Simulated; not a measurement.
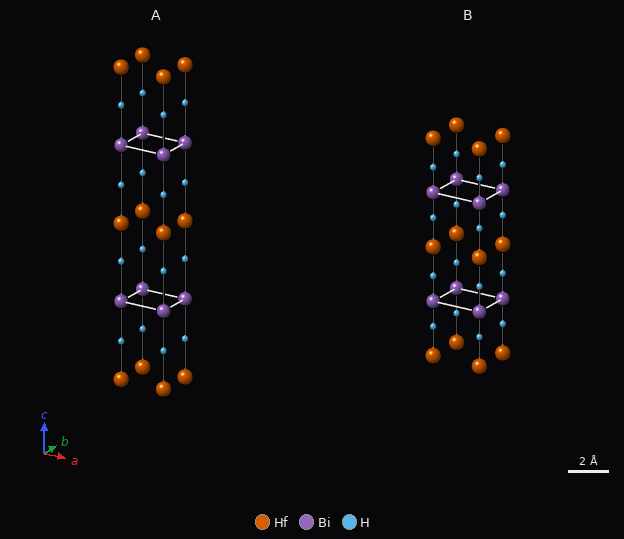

Two geometries of solid HfBiH$_{2}$ (a generated structure, set up in P6/mmm) (coarse preliminary run), drawn at one scale. One is the start of a relaxation, the other its converged end. Style: ball-and-stick. Shown: the cell of the calculation, slightly off an axis.

Computed with an electronic-structure code, DFT PBE, scalar-relativistic, plane waves, PAW. Set-up: plane-wave cutoff 420 eV; k-point mesh 6 × 6 × 4; occupations gaussian; smearing width 0.1 eV; no spin polarisation; cell and atoms relaxed; force threshold 0.04 eV/Å; at most 70 steps.

Which geometry has the lower energy?

Answer. Structure A is the relaxed one. The energy falls by 11.536 eV per cell of the calculation in 12 accepted moves (14 points after the start). The largest force component goes from 9.7 to 0.0087 eV/Å. The pressure goes from 51.13 to −0.06 GPa. The SCF was repeated twice at an unchanged geometry on a basis and grid sized afresh for the cell, which shifted the energy by 0.302 eV per cell of the calculation at most. The largest moves relative to the cell, 0.19 Å, are those of H atoms. Hf and Bi stay in place. Cell: a = b 3.599 → 3.302 Å (−8.3 %), c 5.636 → 8.091 Å (+43.6 %). Volume +20.8 %. Among the contacts that change: Bi–Hf 2.818 → 4.046 Å, Bi–H 1.310 → 2.069 Å, H–Hf 1.508 → 1.977 Å, Hf–Hf 3.599 → 3.302 Å. Near contacts open: Bi–Hf (2.82 → 4.05 Å). The space group stays P6/mmm (No. 191). The run took 45 s on 1 thread of Arm Neoverse V1, on a shared host, peak memory 0.38 GiB.
